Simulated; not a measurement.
**HfOs3F: from a guess to a relaxed structure**

The task: take a trial cell of HfOs3F to zero force and stress.

Program: an electronic-structure code. Level of theory: DFT PBE, scalar-relativistic, plane waves, PAW. These are calculated values, not measurements.

### 1 The structure to begin with

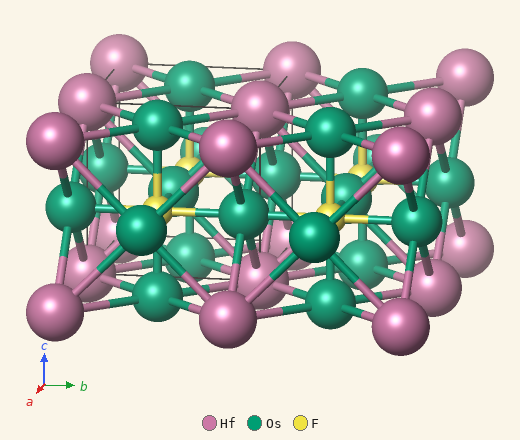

Start, viewed slightly off an axis; hafnium pink, osmium teal, fluorine yellow. 2×2×1 cells are drawn. Atoms on the faces are drawn again on the opposite ones.

Coordinates:

```cif
data_structure
_symmetry_space_group_name_H-M 'P 1'
_symmetry_Int_Tables_number 1
_cell_length_a 4.0831
_cell_length_b 4.0831
_cell_length_c 4.0831
_cell_angle_alpha 90.000
_cell_angle_beta 90.000
_cell_angle_gamma 90.000
_cell_volume 68.07
loop_
_atom_site_label
_atom_site_type_symbol
_atom_site_fract_x
_atom_site_fract_y
_atom_site_fract_z
_atom_site_occupancy
Hf1 Hf 0.00000 0.00000 0.00000 1
Os1 Os 0.00000 0.50000 0.50000 1
Os2 Os 0.50000 0.00000 0.50000 1
Os3 Os 0.50000 0.50000 0.00000 1
F1 F 0.50000 0.50000 0.50000 1
```

Recipe of the guess: species swapped into a database cell of CeBPd3 (Pm-3m, No. 221), with Hf on the Ce sites, F on the B sites and Os on the Pd sites. The dimensions are guesses.

### 2 The guess as it stands, on a coarse mesh

The input, input.yaml:

```yaml
crystal:
  lattice:
    - [4.08313804, 0.0, 0.0]
    - [0.0, 4.08313804, 0.0]
    - [0.0, 0.0, 4.08313804]
  atoms:
    - { symbol: Hf, position: [0.0, 0.0, 0.0] }
    - { symbol: Os, position: [0.0, 0.5, 0.5], spin: 1.0 }
    - { symbol: Os, position: [0.5, 0.0, 0.5], spin: 1.0 }
    - { symbol: Os, position: [0.5, 0.5, 0.0], spin: 1.0 }
    - { symbol: F, position: [0.5, 0.5, 0.5] }
basis:
  ecutwfc: 420
kpoints:
  mp_grid: { grid: [4, 4, 4] }
hamiltonian:
  xc: pbe
scf:
  occupations: { method: gaussian, width: 0.1 }
  lower_state_search: "off"
output:
  forces: true
  stress: true
  eigenvalues: true
  populations: true
magnetization:
  spin_polarized: true
```

The run is started by

```
> dft run input.yaml --threads 1 --pin off --max-ram 2560MiB --backend cpu --events-out ev --progress --plain --runs-dir out
```

The program printed, shortened:

```text
[...]
SCF converged after 17 iterations
Magnetization: -0.0000 μB (40.5000 up, 40.5000 down)
Absolute magnetization: 0.0000 μB (∫|ρ↑−ρ↓|, with the PAW one-centre terms)
Spin contamination: 0.0000 ħ² per cell (⟨S²⟩ above its minimum at these occupations)
Per-site moments (μB) at R_I (Å): [(1.6978296670379179e-6, 1.1909760210994587), (-1.3382414112600354e-6, 0.8421472207499999), (-1.3382414117031252e-6, 0.8421472207499999), (-1.3382414113358354e-6, 0.8421472207499999), (1.9949724146585862e-7, 0.8421472207499999)]
Free energy (F): -50675.293669 eV
[...]
E sigma→0 (E₀):  -50675.285778 eV
Entropy (-TS):   -0.015782 eV (-3.156 meV/atom)
Fermi energy:    23.769242 eV
[...]
--- Forces (eV/Å), atoms counted from 1 ---
  atom   1  Hf    -0.00000000     0.00000000    -0.00000000
  atom   2  Os     0.00000000    -0.00000000     0.00000000
  atom   3  Os     0.00000000    -0.00000000     0.00000000
  atom   4  Os    -0.00000000    -0.00000000     0.00000000
  atom   5  F      0.00000000     0.00000000     0.00000000
[...]
--- Stress (GPa, compression-positive) ---
       31.148261      -0.000000       0.000000
       -0.000000      31.148261       0.000000
        0.000000       0.000000      31.148261
  P = ⅓ Tr σ = 31.1483 GPa (311.483 kbar)
--- Band table (eV; the first three rows and the last of 20) ---
[...]
--- Löwdin populations: 5 sites ---
  site symbol       q [e]    m [muB]
     0     Hf     26.0537     0.0000
     1     Os     15.7350    -0.0000
     2     Os     15.7350    -0.0000
     3     Os     15.7350    -0.0000
     4      F      7.2211     0.0000
  spilling = 0.006421 (of n_electrons = 81.000000)
```

Wall time 7.8 s (1 thread of Arm Neoverse V2, shared host); peak memory 0.37 GiB.

Per atom:

```
atom  Löwdin electrons
 Hf1             26.05
 Os2             15.73
 Os3             15.73
 Os4             15.73
  F5              7.22
```

The Löwdin counts miss 0.52 of the 81 electrons, which the atomic orbitals do not span, so they are no charges.

Read-out: pressure 31.1 GPa, largest force 0.00 eV/Å, gap on this mesh none (metal). A cheap, loose relaxation comes first.

### 3 Coarse relaxation

input.yaml: that of step 2 with these lines changed.

```diff
@@ -27 +27,6 @@
   spin_polarized: true
+relax:
+  adjacent_minimum: "off"
+  f_tol: 0.04
+  max_steps: 70
+  cell: { stress_tol: 0.4 }
```

The run is started by

```
> dft run input.yaml --threads 1 --pin off --max-ram 2560MiB --backend cpu --events-out ev --progress --plain --runs-dir out
```

The program printed:

```text
Warning: RAYON_NUM_THREADS=1 ignored (pool sized by the plan → 1); use --threads N
Engine: dft, aarch64-unknown-linux-gnu
Pseudopotentials: kind: paw
Pseudopotential: Hf, paw, valence charge 26, recommended cutoff 420 eV (normal), Hf.paw
Pseudopotential: Os, paw, valence charge 16, recommended cutoff 420 eV (normal), Os.paw
Pseudopotential: F, paw, valence charge 7, recommended cutoff 420 eV (normal), F.paw
Functional definition: PBE
  parameter kappa = 0.804
  parameter beta = 0.06672455060314922
  exchange = pbe_x(kappa = kappa, mu = beta*pi^2/3)
  correlation = pbe_c(beta = beta)
Crystal: 5 atoms, lattice volume = 68.074 Å³
Basis set: ecut = 420 eV, 1357 PW (Γ), exchange–correlation on 60×60×60 points (8 copies of the dense FFT grid, shifted against one another)
Bands: 51, of which v1, the nominal top of the filled ones, is band 41 counted from 1 (40 counted from 0)
Symmetry: 48 space group operations
Space group: Pm-3m (ITA 221), of the structure as read, at distance tolerance 4.1e-5 Å
Magnetic group: BNS 221.92 (UNI 1594), of the structure as read, at distance tolerance 4.1e-5 Å
k-points: 10 of 64
Non-local potential: Hf, projectors of the file, l = 0: 3, l = 1: 2, l = 2: 2, l = 3: 3
Non-local potential: Os, projectors of the file, l = 0: 3, l = 1: 2, l = 2: 2, l = 3: 1
Non-local potential: F, projectors of the file, l = 0: 2, l = 1: 2, l = 2: 1
PAW form: soft (Blöchl's): semilocal exchange-correlation on the pseudo side does not see the compensation charge
PAW one-centre angular grid: Hf, 590 points (default); XC on 64 Gauss nodes
PAW one-centre angular grid: Os, 590 points (default); XC on 64 Gauss nodes
PAW one-centre angular grid: F, 110 points (default); XC on 64 Gauss nodes
Initial density: superposition of atomic densities (chi_scale 0.1, normalization cell, long waves kept (reshape's long-wave potential 0.04 eV rms))
Starting moments: Σ|m| = 3 μB on 3 of 5 sites
Initial wavefunctions: pseudopotential atomic-orbital guess
Functional: x = pbe(κ = 0.804, μ = 0.2195149727645171), c = pbe(β = 0.06672455060314922)
SCF iter   1: F=—  HF=-50721.406039 eV  |F-HF|=—  |Δ(HF+E_count)|=         —  Δρ=2.48e-1 (↑2.48e-1 ↓2.31e-1)  dr2=3.20e2  dr2_m=9.10e-1  M=0.818 μB ∫|m|=0.822 μB  β_m=0.30  ethr=3.10e-3  ⟨swp⟩=6.2  Hψ=3328  notcnv=0
preconditioner: auto → Kerker (q_TF=auto, 2.809 Å⁻¹)  [metal: Δε(μ)=0.074 eV  Ē_g=12.936 eV  σ=0.100 eV  W_gap=0.40  n_scr=26 (ndim 8)  ℏωp=31.5 eV  f_vac=0.000  D(μ)=3.32/eV (n_scr^D=26)]
spin=Collinear: Kerker preconditioning applied to the charge; magnetization (m = ρ↑ − ρ↓) channel mixes plain (no charge-response kernel on spin).
SCF iter   2: F=—  HF=-50685.305802 eV  |F-HF|=—  |Δ(HF+E_count)|=    3.61e1  Δρ=9.29e-2 (↑9.29e-2 ↓7.52e-2)  dr2=5.42e1  dr2_m=5.75e-1  M=0.371 μB ∫|m|=0.505 μB  β_m=0.30  ethr=3.10e-3  ⟨swp⟩=3.9  Hψ=2475  notcnv=0  defer=64
SCF iter   3: F=—  HF=-50677.745736 eV  |F-HF|=—  |Δ(HF+E_count)|=    7.56e0  Δρ=4.72e-2 (↑4.22e-2 ↓4.72e-2)  dr2=9.06e0  dr2_m=2.28e-1  M=0.603 μB ∫|m|=0.736 μB  β_m=0.30  ethr=3.10e-3  ⟨swp⟩=3.4  Hψ=1973  notcnv=0  defer=44
SCF iter   4: F=—  HF=-50675.748202 eV  |F-HF|=—  |Δ(HF+E_count)|=    2.00e0  Δρ=3.47e-2 (↑2.60e-2 ↓3.47e-2)  dr2=1.63e0  dr2_m=1.69e-1  M=0.318 μB ∫|m|=0.442 μB  β_m=0.30  ethr=3.10e-3  ⟨swp⟩=2.6  Hψ=1969  notcnv=0  defer=47
SCF iter   5: F=—  HF=-50675.356909 eV  |F-HF|=—  |Δ(HF+E_count)|=   3.91e-1  Δρ=2.03e-2 (↑1.44e-2 ↓2.03e-2)  dr2=4.27e-1  dr2_m=9.10e-2  M=0.273 μB ∫|m|=0.389 μB  β_m=0.30  ethr=2.02e-3  ⟨swp⟩=2.5  Hψ=2066  notcnv=0  defer=47
SCF iter   6: F=—  HF=-50675.303476 eV  |F-HF|=—  |Δ(HF+E_count)|=   5.34e-2  Δρ=1.22e-2 (↑1.21e-2 ↓1.22e-2)  dr2=1.15e-1  dr2_m=5.50e-2  M=0.214 μB ∫|m|=0.317 μB  β_m=0.30  ethr=5.27e-4  ⟨swp⟩=2.0  Hψ=1265  notcnv=0  defer=49
SCF iter   7: F=—  HF=-50675.280312 eV  |F-HF|=—  |Δ(HF+E_count)|=   2.32e-2  Δρ=9.51e-3 (↑9.51e-3 ↓5.44e-3)  dr2=3.41e-2  dr2_m=3.26e-2  M=0.174 μB ∫|m|=0.263 μB  β_m=0.30  ethr=1.42e-4  ⟨swp⟩=2.1  Hψ=1878  notcnv=0  defer=49
SCF iter   8: F=—  HF=-50675.282278 eV  |F-HF|=—  |Δ(HF+E_count)|=   1.97e-3  Δρ=5.82e-3 (↑5.82e-3 ↓5.22e-3)  dr2=3.13e-3  dr2_m=1.83e-2  M=0.155 μB ∫|m|=0.232 μB  β_m=0.30  ethr=4.21e-5  ⟨swp⟩=1.9  Hψ=1240  notcnv=0  defer=49
Mixer restart at iter 8: flushing history
spin-set hold released at iteration 8 (site moments contracting): the magnetisation degrees of freedom join the quasi-Newton model from the next iteration; the mixer history was flushed
SCF iter   9: F=—  HF=-50675.285902 eV  |F-HF|=—  |Δ(HF+E_count)|=   3.62e-3  Δρ=4.48e-3 (↑4.48e-3 ↓4.07e-3)  dr2=1.29e-3  dr2_m=1.11e-2  M=0.131 μB ∫|m|=0.197 μB  β_m=0.65  ethr=3.87e-6  ⟨swp⟩=2.0  Hψ=1525  notcnv=0  defer=49
SCF iter  10: F=—  HF=-50675.293768 eV  |F-HF|=—  |Δ(HF+E_count)|=   7.87e-3  Δρ=1.17e-3 (↑1.17e-3 ↓9.58e-4)  dr2=8.86e-4  dr2_m=4.50e-4  M=0.042 μB ∫|m|=0.069 μB  β_m=0.59  ethr=1.60e-6  ⟨swp⟩=2.1  Hψ=1732  notcnv=0  defer=49
SCF iter  11: F=—  HF=-50675.293626 eV  |F-HF|=—  |Δ(HF+E_count)|=   1.43e-4  Δρ=4.97e-4 (↑4.64e-4 ↓4.97e-4)  dr2=5.72e-5  dr2_m=1.25e-4  M=0.024 μB ∫|m|=0.041 μB  β_m=0.76  ethr=1.09e-6  ⟨swp⟩=2.0  Hψ=1549  notcnv=0  defer=49
SCF iter  12: F=—  HF=-50675.293782 eV  |F-HF|=—  |Δ(HF+E_count)|=   1.57e-4  Δρ=2.18e-4 (↑2.18e-4 ↓2.08e-4)  dr2=2.46e-5  dr2_m=2.16e-5  M=0.010 μB ∫|m|=0.017 μB  β_m=0.79  ethr=7.06e-8  ⟨swp⟩=2.0  Hψ=1791  notcnv=0  defer=49
SCF iter  13: F=—  HF=-50675.293662 eV  |F-HF|=—  |Δ(HF+E_count)|=   1.21e-4  Δρ=1.08e-4 (↑1.07e-4 ↓1.08e-4)  dr2=4.21e-6  dr2_m=4.93e-6  M=0.005 μB ∫|m|=0.008 μB  β_m=0.89  ethr=3.04e-8  ⟨swp⟩=2.0  Hψ=1718  notcnv=0  defer=49
SCF iter  14: F=—  HF=-50675.293669 eV  |F-HF|=—  |Δ(HF+E_count)|=   6.84e-6  Δρ=3.47e-5 (↑2.64e-5 ↓3.47e-5)  dr2=4.63e-7  dr2_m=5.17e-7  M=0.002 μB ∫|m|=0.002 μB  β_m=0.92  ethr=5.19e-9  ⟨swp⟩=2.0  Hψ=1729  notcnv=0  defer=49
SCF iter  15: F=—  HF=-50675.293669 eV  |F-HF|=—  |Δ(HF+E_count)|=   6.20e-7  Δρ=8.52e-6 (↑8.52e-6 ↓5.58e-6)  dr2=2.96e-8  dr2_m=2.51e-8  M=0.000 μB ∫|m|=0.000 μB  β_m=0.93  ethr=1.23e-10  ⟨swp⟩=10.3  Hψ=4428  notcnv=0
iter 16 did not close the SCF: its close was put off for a magnetic moment that had not settled (scf_convergence_deferred on its scf_iter line)
SCF iter  16: F=-50675.293669 eV  HF=-50675.293669 eV  |F-HF|=3.22e-9  |Δ(HF+E_count)|=   1.59e-8  Δρ=2.27e-6 (↑2.13e-6 ↓2.27e-6)  dr2=1.45e-9  dr2_m=2.25e-9  M=0.000 μB ∫|m|=0.000 μB  β_m=0.96  ethr=3.65e-11  ⟨swp⟩=3.5  Hψ=2783  notcnv=0
SCF iter  17: F=-50675.293669 eV  HF=-50675.293669 eV  |F-HF|=2.91e-11  |Δ(HF+E_count)|=   1.67e-9  Δρ=3.76e-7 (↑3.55e-7 ↓3.76e-7)  dr2=1.72e-10  dr2_m=4.65e-11  M=-0.000 μB ∫|m|=0.000 μB  ethr=1.79e-12  ⟨swp⟩=1.1  Hψ=2902  notcnv=0
WARN: the starting moments were not kept: the SCF closed with an absolute magnetisation of 1.2e-5 μB, where they sum to 3 μB in size (3 sites). That is at most 0.1 of that sum. Measured as dr2_m measures the in/out step, that magnetisation stands 1.0e-11 eV from none, at or under the dr2_threshold of 1.0e-7 eV: it is no larger than a step whose dr2_m would equal this threshold. The system may hold no moment; this SCF shows only that its start led to no more than that. To try another start: raise the starting moments (crystal.atoms[].spin, magnetization.per_species, magnetization.initial_magnetization, or on a non-collinear deck that types none of these the spinor_matrix: blocks that start its atoms; where the total moment is fixed, keep their sum and leave initial_magnetization as it is; typed ones take the place of any that the run laid by itself, positive ones on a crystal's lanthanoids without a Hubbard term where scf.initial_density.shell_occupations: [] is typed) or, if the notice of its spin-set hold's release reads "site moments contracting" or "site moments show no strong build", lengthen the hold (scf.mixing.spin_hold: { on: { confirm: 4 } }). Each may lead to a state that holds a moment. A second SCF, from the converged charge density, with the starting moments and any scf.initial_density.shell_occupations laid on it anew, would have followed, and was not run: the deck does not ask for one (magnetization.retry_lost_moments is false, the default). To let it run, set magnetization.retry_lost_moments: true and run the deck again, where that key's refused combinations let it; where memory then withholds it, that run's warning says so.
SCF 1 converged in 17 iterations: F = -50675.293669 eV  dr2 = 1.72e-10
relax step   1: F+E_penalty+E_count = -50675.29366922 eV  Δ(F+E_penalty+E_count) = +0.000e0 eV  max|allowed force component| = 1.767e-28 eV/Å  Δτ_max = 0.0000 Å  P = +31.148 GPa  Ω = 68.074 Å³  (17 SCF iters, dr2 threshold 1.00e-7 eV, accepted)
[... from here on, the SCF cycles and remarks between the steps are left out ...]
relax step   2: F+E_penalty+E_count = -50675.91769889 eV  Δ(F+E_penalty+E_count) = -6.240e-1 eV  max|allowed force component| = 1.473e-29 eV/Å  Δτ_max = 0.0000 Å  P = -6.926 GPa  Ω = 78.523 Å³  energy of the carried Pulay correction = -1.349e-2 eV  (12 SCF iters, dr2 threshold 5.00e-7 eV, accepted)
relax step   3: F+E_penalty+E_count = -50675.97562958 eV  Δ(F+E_penalty+E_count) = -5.793e-2 eV  max|allowed force component| = 4.144e-29 eV/Å  Δτ_max = 0.0000 Å  P = -1.253 GPa  Ω = 76.391 Å³  energy of the carried Pulay correction = -1.090e-2 eV  (11 SCF iters, dr2 threshold 5.00e-7 eV, accepted)
relax step   4: F+E_penalty+E_count = -50675.97788317 eV  Δ(F+E_penalty+E_count) = -2.254e-3 eV  max|allowed force component| = 1.325e-29 eV/Å  Δτ_max = 0.0000 Å  P = +0.070 GPa  Ω = 75.936 Å³  energy of the carried Pulay correction = -1.033e-2 eV  (10 SCF iters, dr2 threshold 5.00e-7 eV, accepted)
relax step   5: F+E_penalty+E_count = -50675.99691517 eV  Δ(F+E_penalty+E_count) = -1.903e-2 eV  max|allowed force component| = 1.073e-29 eV/Å  Δτ_max = 0.0000 Å  P = +0.486 GPa  Ω = 75.936 Å³  stress off target by 4.86e-1 GPa  SCF on the basis re-selected at this cell (its energy is not comparable with the rows above)  (6 SCF iters)
relax step   6: F+E_penalty+E_count = -50675.99696721 eV  Δ(F+E_penalty+E_count) = -5.204e-5 eV  max|allowed force component| = 7.279e-29 eV/Å  Δτ_max = 0.0000 Å  P = +0.021 GPa  Ω = 76.099 Å³  energy of the carried Pulay correction = -2.056e-4 eV  (9 SCF iters, dr2 threshold 5.00e-7 eV, accepted)
relax step   7: F+E_penalty+E_count = -50675.99712295 eV  Δ(F+E_penalty+E_count) = -1.557e-4 eV  max|allowed force component| = 8.646e-29 eV/Å  Δτ_max = 0.0000 Å  P = +0.021 GPa  Ω = 76.099 Å³  stress off target by 2.13e-2 GPa  SCF on the basis re-selected at this cell (its energy is not comparable with the rows above)  (3 SCF iters)
basis re-selected at this cell: Δ(F+E_penalty+E_count) = -1.557e-4 eV, ΔP = +0.001 GPa vs the last step (what re-selecting the basis moved, of the pressure what is left beyond the Pulay correction that the steps carried, after the strain that the cell walked since its last selection, with what the two solves' SCF thresholds leave and, on support functions, any second-order correction that the steps lacked; it is no measure of the basis error at this ecutwfc). This SCF's stress stands 2.13e-2 GPa from its target on what of the cell is left free (relax.cell.stress_tol is 4.00e-1 GPa) and its largest allowed force component is 8.65e-29 eV/Å (relax.f_tol is 4.00e-2 eV/Å): within both
SCF converged after 3 iterations
Magnetization: -0.0000 μB (40.5000 up, 40.5000 down)
Absolute magnetization: 0.0000 μB (∫|ρ↑−ρ↓|, with the PAW one-centre terms)
Spin contamination: 0.0000 ħ² per cell (⟨S²⟩ above its minimum at these occupations)
Per-site moments (μB) at R_I (Å): [(2.6643718814301617e-6, 1.2360479552394616), (-4.910267566854638e-6, 0.8740178910215896), (-4.9102675670892705e-6, 0.8740178910215896), (-4.910267566768787e-6, 0.8740178910215896), (-7.324116758216219e-7, 0.8740178910215896)]
Free energy (F): -50675.997123 eV
Harris-Foulkes:  -50675.997123 eV  (|F-HF|=3.57e-10)
Internal energy: -50675.977038 eV  (E = F + TS)
E sigma→0 (E₀):  -50675.987080 eV
Entropy (-TS):   -0.020085 eV (-4.017 meV/atom)
Fermi energy:    20.791738 eV
--- Per-component energies (eV) ---
  E_band       = -320.884819
  E_kinetic    = 2320.031440
  E_local      = -8394.688614  (includes V_loc(G=0)·N_el)
  E_nonlocal   = -1178.433916
  E_hartree    = 3708.378922
  E_xc         = -1176.053349
  E_vxc        = -1215.391607  (∫ρ·V_xc dr)
  E_paw        = -34162.087043  (= ΣΔE_a)
  E_vpaw       = 730.838966  (= ΣTr[D̂ρ^β])
  E_aug_tail   = 0.001635  (compensation charges beyond the density's cutoff)
  E_ewald      = -11793.126113
  E_smearing   = -0.020085  (= −TS)
  E_closure    = -0.000000  (closes the sum)
  Σ components = -50675.997123   (vs F -50675.997123, Δ=0.00e0)
--- Forces (eV/Å), atoms counted from 1 ---
  atom   1  Hf    -0.00000000    -0.00000000    -0.00000000
  atom   2  Os     0.00000000     0.00000000     0.00000000
  atom   3  Os    -0.00000000     0.00000000    -0.00000000
  atom   4  Os    -0.00000000    -0.00000000    -0.00000000
  atom   5  F      0.00000000     0.00000000     0.00000000
  max |Σ_I F_I| component: 7.26e-29 eV/Å
--- Stress (GPa, compression-positive) ---
        0.021287      -0.000000      -0.000000
       -0.000000       0.021287      -0.000000
       -0.000000      -0.000000       0.021287
  P = ⅓ Tr σ = 0.0213 GPa (0.213 kbar)
--- Band table (eV; the first three rows and the last of 20) ---
  k-point 0 ↑: bands = ["-65.2799", "-65.2546", "-65.2546", "-41.0900", "-25.2406", "-25.2406", "-25.2406", "-24.4666", "-24.4666", "-24.4666", "-24.4497", "-24.4497", "-24.4497", "-9.7090", "-9.7090", "-9.7090", "-8.7977", "8.9443", "8.9443", "8.9443", "8.9451", "8.9451", "8.9451", "8.9515", "10.1458", "10.1458", "10.1458", "12.9594", "15.8682", "15.8682", "15.8931", "15.8931", "15.8931", "19.1232", "19.1232", "19.1232", "19.3493", "20.0815", "20.0815", "22.2033", "22.2033", "22.2033", "22.2752", "23.7345", "23.7345", "23.7345", "24.3589", "24.3589", "26.1535", "26.1535", "26.1535"]
[... 3 lines left out ...]
--- Relaxed structure (5 steps of the walk, 5 accepted, 2 SCFs on fresh bases) ---
  F+E_penalty+E_count = -50675.99712295 eV   max|allowed force component| = 8.646e-29 eV/Å   (the final SCF, on the basis selected at the relaxed cell)
  cell:  # Å, volume = 76.0990 Å³
    - [4.237662501922859, 1.425388776549095e-33, -2.8166725436663324e-33]
    - [9.11807458045832e-34, 4.237662501922859, -1.2839532962581572e-34]
    - [-2.4314865547888856e-33, -1.2839532962581572e-34, 4.237662501922859]
  atoms:
    - { symbol: Hf, position: [1.0062482599822384e-34, 4.024993039937727e-34, -2.76718271495714e-34] }
    - { symbol: Os, position: [-1.2829665314801585e-33, 0.5000000000000001, 0.5000000000000001] }
    - { symbol: Os, position: [0.5000000000000001, -6.03748955990592e-34, 0.5000000000000001] }
    - { symbol: Os, position: [0.5000000000000001, 0.5000000000000001, -2.5156206499632405e-35] }
    - { symbol: F, position: [0.5000000000000001, 0.5000000000000001, 0.5000000000000001] }
--- Löwdin populations: 5 sites ---
  site symbol       q [e]    m [muB]
     0     Hf     25.9192     0.0000
     1     Os     15.7499    -0.0000
     2     Os     15.7499    -0.0000
     3     Os     15.7499    -0.0000
     4      F      7.2678    -0.0000
  spilling = 0.006956 (of n_electrons = 81.000000)
```

It took 39 s on 1 thread of Arm Neoverse V2, shared host; peak memory 0.39 GiB.

The steps of the relaxation:

| step | energy from step 1 (eV/cell) | largest force component (eV/Å) | pressure (GPa) | volume (Å³) |
| --- | --- | --- | --- | --- |
| 1 | 0.0000 | 0.0000 | 31.15 | 68.07 |
| 2 | -0.6240 | 0.0000 | -6.93 | 78.52 |
| 3 | -0.6820 | 0.0000 | -1.25 | 76.39 |
| 4 | -0.6842 | 0.0000 | 0.07 | 75.94 |
| 5 | -0.7032 | 0.0000 | 0.49 | 75.94 |
| 6 | -0.7033 | 0.0000 | 0.02 | 76.10 |
| 7 | -0.7035 | 0.0000 | 0.02 | 76.10 |

Step 1 is the start. Steps 5, 7 each repeat the geometry before them on a plane-wave basis chosen anew, so the energy can jump there without any move.

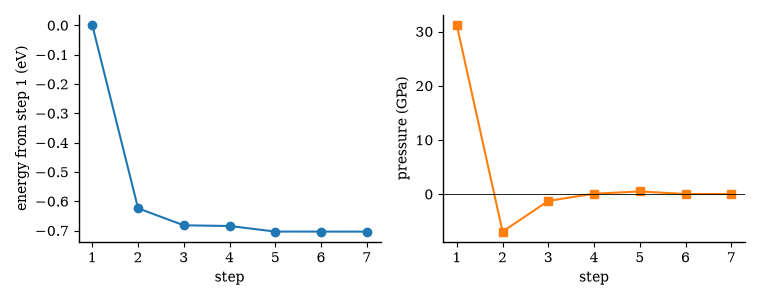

Energy and pressure along the relaxation.

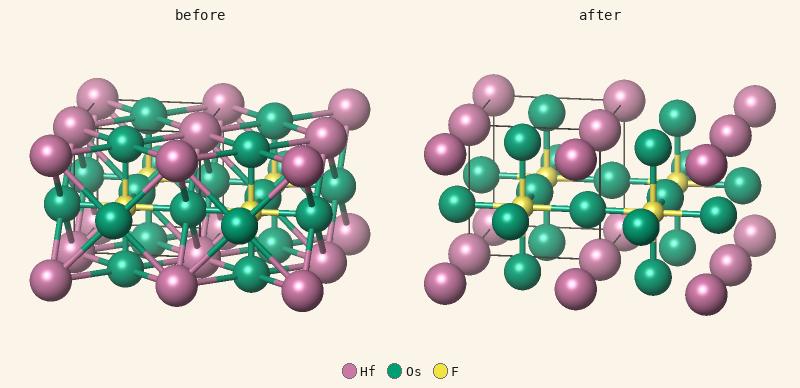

Before and after, at one scale.

|  | before | after | change |
| --- | --- | --- | --- |
| a (Å) | 4.083 | 4.238 | +3.8 % |
| b (Å) | 4.083 | 4.238 | +3.8 % |
| c (Å) | 4.083 | 4.238 | +3.8 % |
| volume (Å³/atom) | 13.61 | 15.22 | +11.8 % |
| shortest distance (Å) | 2.042 | 2.119 | +3.8 % |
| space group (0.01 Å) | Pm-3m | Pm-3m | same |

Forces and stress were held to the start's 48 operations: a distortion of lower symmetry was not tested.

By site:

```
atom  Löwdin electrons
 Hf1             25.92
 Os2             15.75
 Os3             15.75
 Os4             15.75
  F5              7.27
```

The Löwdin counts miss 0.56 of the 81 electrons, which the atomic orbitals do not span, so they are no charges.

(Continued in part 2 of 2.)
